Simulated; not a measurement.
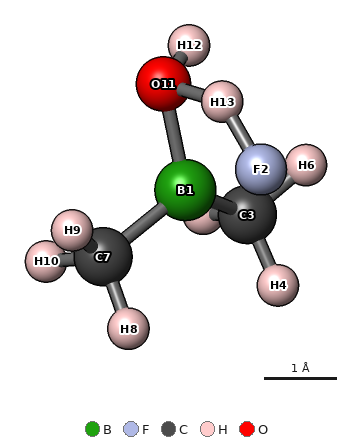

The input geometry (ball-and-stick view, seen at a tilt; atoms are numbered from 1 in the order of the input).

**Molecular dynamics of C2H8BFO (part 1 of 3)**

System: C2H8BFO.
Method: RHF/6-31G*.

It belongs to a series of runs on one base structure; here: dynamics from the highest image of the converged band. Figures and captions count atoms from 1; the log counts them from 0 in places.

**Input**
```yaml
crystal:
  periodic: [false, false, false]
  atoms:
    - { symbol: B, position_ang: [-0.019307, 0.369079, -0.051482] }
    - { symbol: F, position_ang: [-0.147193, -0.206334, 1.548021] }
    - { symbol: C, position_ang: [1.396761, -0.066691, -0.623394] }
    - { symbol: H, position_ang: [1.422512, -1.13058, -0.840469] }
    - { symbol: H, position_ang: [1.606078, 0.450467, -1.558876] }
    - { symbol: H, position_ang: [2.218658, 0.142563, 0.059378] }
    - { symbol: C, position_ang: [-1.384494, 0.038801, -0.778493] }
    - { symbol: H, position_ang: [-1.487247, -1.025861, -0.970466] }
    - { symbol: H, position_ang: [-2.248042, 0.359427, -0.203012] }
    - { symbol: H, position_ang: [-1.428854, 0.544001, -1.741995] }
    - { symbol: O, position_ang: [-0.029389, 1.732906, 0.646118] }
    - { symbol: H, position_ang: [0.818068, 2.16232, 0.639737] }
    - { symbol: H, position_ang: [-0.117149, 0.926402, 1.541835] }
basis:
  gaussian: { orbitals: "6-31G*" }
hamiltonian:
  xc: hf
md:
  timestep: 0.5
  n_steps: 200
  ensemble: nve
  temperature: 100.0
  initial_velocities: maxwell_boltzmann
  seed: 10710
```

Run as:
```bash
dft run input.yaml --threads 1 --pin off --max-ram 2048MiB --backend cpu --events-out ev --progress --plain --runs-dir out
```

**What the program printed**
```
Engine: dft, aarch64-unknown-linux-gnu
Functional definition: HF
  exchange = exact_x
  correlation = 0
1038 factors; integrals over basis functions are off by at most 5.2e-4 eV
mean field evaluation 1: about -7599.2480 eV, gradient 3.9e1 eV
mean field evaluation 2: about -7599.3049 eV, gradient 3.9e1 eV
mean field evaluation 4: about -7602.6503 eV, gradient 3.4e0 eV
mean field evaluation 8: about -7602.6877 eV, gradient 9.3e-5 eV
mean field -7602.68767110 eV, -279.3936186262 hartree, gradient 1.2e-5 eV, S^2 0.000000; 0 other end points of the search recorded, 0 dependent functions left out
the calculation of the forces begins
reference -7602.68767110 eV, -279.3936186262 hartree; 21, 21 occupied and 70, 70 virtual orbitals, 1038 factors
md step     0: t =     0.00 fs  T =   100.0 K  F+E_penalty+E_count = -7602.68767110 eV  E_kin = 0.142186 eV  conserved = -7602.54548510 eV  (32 SCF iters)
these checks for a lower state are left out or cut short: starts, cluster_reference, orbital_swaps, neighbouring_geometries, increment
1038 factors; integrals over basis functions are off by at most 5.3e-4 eV
mean field evaluation 16: about -7602.6850 eV, gradient 2.6e-5 eV
mean field -7602.68495904 eV, -279.3935189598 hartree, gradient 2.7e-5 eV, S^2 0.000000; 0 other end points of the search recorded, 0 dependent functions left out
the calculation of the forces begins
reference -7602.68495904 eV, -279.3935189598 hartree; 21, 21 occupied and 70, 70 virtual orbitals, 1038 factors
md step     1: t =     0.50 fs  T =    98.1 K  F+E_penalty+E_count = -7602.68495904 eV  E_kin = 0.139524 eV  conserved = -7602.54543528 eV  (25 SCF iters)
[... from here on the SCF iterations and repeated set-up lines of each step are left out, up to the last step ...]
md step     2: t =     1.00 fs  T =    93.1 K  F+E_penalty+E_count = -7602.67764088 eV  E_kin = 0.132339 eV  conserved = -7602.54530163 eV  (25 SCF iters)
md step     3: t =     1.50 fs  T =    86.3 K  F+E_penalty+E_count = -7602.66781783 eV  E_kin = 0.122684 eV  conserved = -7602.54513385 eV  (25 SCF iters)
md step     4: t =     2.00 fs  T =    79.6 K  F+E_penalty+E_count = -7602.65813820 eV  E_kin = 0.113152 eV  conserved = -7602.54498618 eV  (25 SCF iters)
md step     5: t =     2.50 fs  T =    74.6 K  F+E_penalty+E_count = -7602.65094391 eV  E_kin = 0.106045 eV  conserved = -7602.54489896 eV  (25 SCF iters)
md step     6: t =     3.00 fs  T =    72.3 K  F+E_penalty+E_count = -7602.64763046 eV  E_kin = 0.102743 eV  conserved = -7602.54488764 eV  (26 SCF iters)
md step     7: t =     3.50 fs  T =    72.8 K  F+E_penalty+E_count = -7602.64840279 eV  E_kin = 0.103463 eV  conserved = -7602.54494016 eV  (32 SCF iters)
md step     8: t =     4.00 fs  T =    75.6 K  F+E_penalty+E_count = -7602.65246808 eV  E_kin = 0.107445 eV  conserved = -7602.54502289 eV  (32 SCF iters)
md step     9: t =     4.50 fs  T =    79.8 K  F+E_penalty+E_count = -7602.65856858 eV  E_kin = 0.113475 eV  conserved = -7602.54509382 eV  (32 SCF iters)
md step    10: t =     5.00 fs  T =    84.8 K  F+E_penalty+E_count = -7602.66564679 eV  E_kin = 0.120528 eV  conserved = -7602.54511868 eV  (32 SCF iters)
md step    11: t =     5.50 fs  T =    90.2 K  F+E_penalty+E_count = -7602.67338842 eV  E_kin = 0.128304 eV  conserved = -7602.54508460 eV  (32 SCF iters)
md step    12: t =     6.00 fs  T =    96.7 K  F+E_penalty+E_count = -7602.68243060 eV  E_kin = 0.137425 eV  conserved = -7602.54500556 eV  (32 SCF iters)
md step    13: t =     6.50 fs  T =   105.0 K  F+E_penalty+E_count = -7602.69415138 eV  E_kin = 0.149234 eV  conserved = -7602.54491778 eV  (32 SCF iters)
md step    14: t =     7.00 fs  T =   116.2 K  F+E_penalty+E_count = -7602.71011377 eV  E_kin = 0.165247 eV  conserved = -7602.54486721 eV  (32 SCF iters)
md step    15: t =     7.50 fs  T =   131.1 K  F+E_penalty+E_count = -7602.73136506 eV  E_kin = 0.186473 eV  conserved = -7602.54489169 eV  (32 SCF iters)
md step    16: t =     8.00 fs  T =   149.7 K  F+E_penalty+E_count = -7602.75786725 eV  E_kin = 0.212866 eV  conserved = -7602.54500108 eV  (32 SCF iters)
md step    17: t =     8.50 fs  T =   171.0 K  F+E_penalty+E_count = -7602.78835337 eV  E_kin = 0.243191 eV  conserved = -7602.54516238 eV  (32 SCF iters)
md step    18: t =     9.00 fs  T =   193.8 K  F+E_penalty+E_count = -7602.82081233 eV  E_kin = 0.275509 eV  conserved = -7602.54530375 eV  (32 SCF iters)
md step    19: t =     9.50 fs  T =   216.7 K  F+E_penalty+E_count = -7602.85351645 eV  E_kin = 0.308167 eV  conserved = -7602.54534989 eV  (32 SCF iters)
md step    20: t =    10.00 fs  T =   239.7 K  F+E_penalty+E_count = -7602.88605942 eV  E_kin = 0.340779 eV  conserved = -7602.54527998 eV  (32 SCF iters)
md step    21: t =    10.50 fs  T =   263.3 K  F+E_penalty+E_count = -7602.91958716 eV  E_kin = 0.374422 eV  conserved = -7602.54516471 eV  (33 SCF iters)
md step    22: t =    11.00 fs  T =   288.8 K  F+E_penalty+E_count = -7602.95576039 eV  E_kin = 0.410634 eV  conserved = -7602.54512607 eV  (32 SCF iters)
md step    23: t =    11.50 fs  T =   316.4 K  F+E_penalty+E_count = -7602.99506134 eV  E_kin = 0.449829 eV  conserved = -7602.54523271 eV  (32 SCF iters)
md step    24: t =    12.00 fs  T =   345.0 K  F+E_penalty+E_count = -7603.03591339 eV  E_kin = 0.490485 eV  conserved = -7602.54542829 eV  (32 SCF iters)
md step    25: t =    12.50 fs  T =   372.7 K  F+E_penalty+E_count = -7603.07557136 eV  E_kin = 0.529996 eV  conserved = -7602.54557518 eV  (32 SCF iters)
md step    26: t =    13.00 fs  T =   398.5 K  F+E_penalty+E_count = -7603.11213529 eV  E_kin = 0.566565 eV  conserved = -7602.54556988 eV  (32 SCF iters)
md step    27: t =    13.50 fs  T =   422.4 K  F+E_penalty+E_count = -7603.14605481 eV  E_kin = 0.600640 eV  conserved = -7602.54541489 eV  (32 SCF iters)
md step    28: t =    14.00 fs  T =   446.5 K  F+E_penalty+E_count = -7603.18007059 eV  E_kin = 0.634869 eV  conserved = -7602.54520133 eV  (32 SCF iters)
md step    29: t =    14.50 fs  T =   473.2 K  F+E_penalty+E_count = -7603.21781942 eV  E_kin = 0.672778 eV  conserved = -7602.54504146 eV  (32 SCF iters)
md step    30: t =    15.00 fs  T =   504.3 K  F+E_penalty+E_count = -7603.26208491 eV  E_kin = 0.717073 eV  conserved = -7602.54501204 eV  (32 SCF iters)
md step    31: t =    15.50 fs  T =   540.4 K  F+E_penalty+E_count = -7603.31357298 eV  E_kin = 0.768441 eV  conserved = -7602.54513223 eV  (32 SCF iters)
md step    32: t =    16.00 fs  T =   580.4 K  F+E_penalty+E_count = -7603.37057162 eV  E_kin = 0.825200 eV  conserved = -7602.54537130 eV  (31 SCF iters)
md step    33: t =    16.50 fs  T =   621.5 K  F+E_penalty+E_count = -7603.42941230 eV  E_kin = 0.883747 eV  conserved = -7602.54566482 eV  (31 SCF iters)
md step    34: t =    17.00 fs  T =   660.8 K  F+E_penalty+E_count = -7603.48551790 eV  E_kin = 0.939598 eV  conserved = -7602.54591965 eV  (31 SCF iters)
md step    35: t =    17.50 fs  T =   695.5 K  F+E_penalty+E_count = -7603.53489838 eV  E_kin = 0.988870 eV  conserved = -7602.54602838 eV  (31 SCF iters)
md step    36: t =    18.00 fs  T =   724.3 K  F+E_penalty+E_count = -7603.57581741 eV  E_kin = 1.029897 eV  conserved = -7602.54592054 eV  (31 SCF iters)
md step    37: t =    18.50 fs  T =   748.4 K  F+E_penalty+E_count = -7603.60980172 eV  E_kin = 1.064148 eV  conserved = -7602.54565385 eV  (31 SCF iters)
md step    38: t =    19.00 fs  T =   770.3 K  F+E_penalty+E_count = -7603.64068545 eV  E_kin = 1.095229 eV  conserved = -7602.54545653 eV  (30 SCF iters)
md step    39: t =    19.50 fs  T =   791.7 K  F+E_penalty+E_count = -7603.67125187 eV  E_kin = 1.125665 eV  conserved = -7602.54558676 eV  (31 SCF iters)
md step    40: t =    20.00 fs  T =   811.3 K  F+E_penalty+E_count = -7603.69958094 eV  E_kin = 1.153503 eV  conserved = -7602.54607794 eV  (30 SCF iters)
md step    41: t =    20.50 fs  T =   824.3 K  F+E_penalty+E_count = -7603.71867445 eV  E_kin = 1.172016 eV  conserved = -7602.54665797 eV  (31 SCF iters)
md step    42: t =    21.00 fs  T =   825.3 K  F+E_penalty+E_count = -7603.72042410 eV  E_kin = 1.173452 eV  conserved = -7602.54697205 eV  (31 SCF iters)
md step    43: t =    21.50 fs  T =   811.6 K  F+E_penalty+E_count = -7603.70078604 eV  E_kin = 1.153927 eV  conserved = -7602.54685892 eV  (32 SCF iters)
md step    44: t =    22.00 fs  T =   784.7 K  F+E_penalty+E_count = -7603.66220656 eV  E_kin = 1.115795 eV  conserved = -7602.54641152 eV  (31 SCF iters)
md step    45: t =    22.50 fs  T =   750.0 K  F+E_penalty+E_count = -7603.61227756 eV  E_kin = 1.066429 eV  conserved = -7602.54584808 eV  (32 SCF iters)
md step    46: t =    23.00 fs  T =   713.9 K  F+E_penalty+E_count = -7603.56039679 eV  E_kin = 1.015031 eV  conserved = -7602.54536546 eV  (32 SCF iters)
md step    47: t =    23.50 fs  T =   681.9 K  F+E_penalty+E_count = -7603.51463980 eV  E_kin = 0.969568 eV  conserved = -7602.54507209 eV  (32 SCF iters)
md step    48: t =    24.00 fs  T =   657.6 K  F+E_penalty+E_count = -7603.47995826 eV  E_kin = 0.934966 eV  conserved = -7602.54499228 eV  (32 SCF iters)
md step    49: t =    24.50 fs  T =   641.9 K  F+E_penalty+E_count = -7603.45774570 eV  E_kin = 0.912656 eV  conserved = -7602.54508974 eV  (32 SCF iters)
md step    50: t =    25.00 fs  T =   633.8 K  F+E_penalty+E_count = -7603.44645500 eV  E_kin = 0.901179 eV  conserved = -7602.54527642 eV  (32 SCF iters)
md step    51: t =    25.50 fs  T =   631.3 K  F+E_penalty+E_count = -7603.44309313 eV  E_kin = 0.897677 eV  conserved = -7602.54541657 eV  (32 SCF iters)
md step    52: t =    26.00 fs  T =   633.0 K  F+E_penalty+E_count = -7603.44541957 eV  E_kin = 0.900050 eV  conserved = -7602.54536993 eV  (32 SCF iters)
md step    53: t =    26.50 fs  T =   639.3 K  F+E_penalty+E_count = -7603.45407683 eV  E_kin = 0.908977 eV  conserved = -7602.54509940 eV  (32 SCF iters)
md step    54: t =    27.00 fs  T =   652.8 K  F+E_penalty+E_count = -7603.47302836 eV  E_kin = 0.928257 eV  conserved = -7602.54477158 eV  (31 SCF iters)
md step    55: t =    27.50 fs  T =   676.8 K  F+E_penalty+E_count = -7603.50696694 eV  E_kin = 0.962276 eV  conserved = -7602.54469143 eV  (32 SCF iters)
md step    56: t =    28.00 fs  T =   711.6 K  F+E_penalty+E_count = -7603.55682311 eV  E_kin = 1.011783 eV  conserved = -7602.54503977 eV  (32 SCF iters)
md step    57: t =    28.50 fs  T =   753.6 K  F+E_penalty+E_count = -7603.61716318 eV  E_kin = 1.071485 eV  conserved = -7602.54567828 eV  (32 SCF iters)
md step    58: t =    29.00 fs  T =   796.1 K  F+E_penalty+E_count = -7603.67819149 eV  E_kin = 1.131918 eV  conserved = -7602.54627393 eV  (32 SCF iters)
md step    59: t =    29.50 fs  T =   832.7 K  F+E_penalty+E_count = -7603.73061844 eV  E_kin = 1.184028 eV  conserved = -7602.54659013 eV  (31 SCF iters)
md step    60: t =    30.00 fs  T =   859.9 K  F+E_penalty+E_count = -7603.76925910 eV  E_kin = 1.222641 eV  conserved = -7602.54661831 eV  (32 SCF iters)
md step    61: t =    30.50 fs  T =   876.9 K  F+E_penalty+E_count = -7603.79332864 eV  E_kin = 1.246840 eV  conserved = -7602.54648842 eV  (32 SCF iters)
md step    62: t =    31.00 fs  T =   884.9 K  F+E_penalty+E_count = -7603.80457471 eV  E_kin = 1.258247 eV  conserved = -7602.54632764 eV  (32 SCF iters)
md step    63: t =    31.50 fs  T =   885.5 K  F+E_penalty+E_count = -7603.80530767 eV  E_kin = 1.259109 eV  conserved = -7602.54619858 eV  (31 SCF iters)
md step    64: t =    32.00 fs  T =   880.0 K  F+E_penalty+E_count = -7603.79734604 eV  E_kin = 1.251230 eV  conserved = -7602.54611583 eV  (32 SCF iters)
md step    65: t =    32.50 fs  T =   869.1 K  F+E_penalty+E_count = -7603.78174640 eV  E_kin = 1.235673 eV  conserved = -7602.54607355 eV  (32 SCF iters)
md step    66: t =    33.00 fs  T =   853.0 K  F+E_penalty+E_count = -7603.75894437 eV  E_kin = 1.212901 eV  conserved = -7602.54604305 eV  (32 SCF iters)
md step    67: t =    33.50 fs  T =   832.3 K  F+E_penalty+E_count = -7603.72930484 eV  E_kin = 1.183350 eV  conserved = -7602.54595511 eV  (32 SCF iters)
md step    68: t =    34.00 fs  T =   807.8 K  F+E_penalty+E_count = -7603.69424645 eV  E_kin = 1.148526 eV  conserved = -7602.54572029 eV  (32 SCF iters)
md step    69: t =    34.50 fs  T =   782.2 K  F+E_penalty+E_count = -7603.65754040 eV  E_kin = 1.112223 eV  conserved = -7602.54531783 eV  (32 SCF iters)
md step    70: t =    35.00 fs  T =   760.0 K  F+E_penalty+E_count = -7603.62544893 eV  E_kin = 1.080557 eV  conserved = -7602.54489157 eV  (32 SCF iters)
md step    71: t =    35.50 fs  T =   745.3 K  F+E_penalty+E_count = -7603.60442846 eV  E_kin = 1.059726 eV  conserved = -7602.54470246 eV  (32 SCF iters)
md step    72: t =    36.00 fs  T =   740.2 K  F+E_penalty+E_count = -7603.59728201 eV  E_kin = 1.052392 eV  conserved = -7602.54489048 eV  (32 SCF iters)
md step    73: t =    36.50 fs  T =   742.6 K  F+E_penalty+E_count = -7603.60119870 eV  E_kin = 1.055907 eV  conserved = -7602.54529141 eV  (32 SCF iters)
md step    74: t =    37.00 fs  T =   748.8 K  F+E_penalty+E_count = -7603.61018833 eV  E_kin = 1.064619 eV  conserved = -7602.54556939 eV  (32 SCF iters)
md step    75: t =    37.50 fs  T =   755.7 K  F+E_penalty+E_count = -7603.62000416 eV  E_kin = 1.074477 eV  conserved = -7602.54552669 eV  (32 SCF iters)
md step    76: t =    38.00 fs  T =   763.7 K  F+E_penalty+E_count = -7603.63113552 eV  E_kin = 1.085893 eV  conserved = -7602.54524206 eV  (32 SCF iters)
md step    77: t =    38.50 fs  T =   775.6 K  F+E_penalty+E_count = -7603.64776687 eV  E_kin = 1.102819 eV  conserved = -7602.54494830 eV  (32 SCF iters)
md step    78: t =    39.00 fs  T =   794.4 K  F+E_penalty+E_count = -7603.67433994 eV  E_kin = 1.129501 eV  conserved = -7602.54483936 eV  (32 SCF iters)
md step    79: t =    39.50 fs  T =   821.2 K  F+E_penalty+E_count = -7603.71254827 eV  E_kin = 1.167569 eV  conserved = -7602.54497965 eV  (32 SCF iters)
md step    80: t =    40.00 fs  T =   854.4 K  F+E_penalty+E_count = -7603.76023062 eV  E_kin = 1.214903 eV  conserved = -7602.54532722 eV  (32 SCF iters)
md step    81: t =    40.50 fs  T =   890.5 K  F+E_penalty+E_count = -7603.81195276 eV  E_kin = 1.266165 eV  conserved = -7602.54578741 eV  (32 SCF iters)
md step    82: t =    41.00 fs  T =   924.3 K  F+E_penalty+E_count = -7603.86050731 eV  E_kin = 1.314266 eV  conserved = -7602.54624178 eV  (32 SCF iters)
md step    83: t =    41.50 fs  T =   951.1 K  F+E_penalty+E_count = -7603.89885365 eV  E_kin = 1.352298 eV  conserved = -7602.54655558 eV  (32 SCF iters)
md step    84: t =    42.00 fs  T =   967.5 K  F+E_penalty+E_count = -7603.92226755 eV  E_kin = 1.375657 eV  conserved = -7602.54661073 eV  (33 SCF iters)
md step    85: t =    42.50 fs  T =   973.2 K  F+E_penalty+E_count = -7603.93011067 eV  E_kin = 1.383724 eV  conserved = -7602.54638627 eV  (32 SCF iters)
md step    86: t =    43.00 fs  T =   970.5 K  F+E_penalty+E_count = -7603.92600576 eV  E_kin = 1.379974 eV  conserved = -7602.54603216 eV  (32 SCF iters)
md step    87: t =    43.50 fs  T =   963.3 K  F+E_penalty+E_count = -7603.91545333 eV  E_kin = 1.369641 eV  conserved = -7602.54581217 eV  (32 SCF iters)
md step    88: t =    44.00 fs  T =   953.7 K  F+E_penalty+E_count = -7603.90189448 eV  E_kin = 1.356007 eV  conserved = -7602.54588719 eV  (32 SCF iters)
md step    89: t =    44.50 fs  T =   941.2 K  F+E_penalty+E_count = -7603.88438123 eV  E_kin = 1.338232 eV  conserved = -7602.54614958 eV  (33 SCF iters)
md step    90: t =    45.00 fs  T =   923.3 K  F+E_penalty+E_count = -7603.85914627 eV  E_kin = 1.312816 eV  conserved = -7602.54633046 eV  (32 SCF iters)
md step    91: t =    45.50 fs  T =   898.3 K  F+E_penalty+E_count = -7603.82353371 eV  E_kin = 1.277272 eV  conserved = -7602.54626176 eV  (32 SCF iters)
```

Timing: the run behind this (13 atoms in its input) took 4.8 min of wall time on one thread of Arm Neoverse V2, with a peak memory of 0.16 GiB. The host was shared, so the time is rough. The program was a development build.
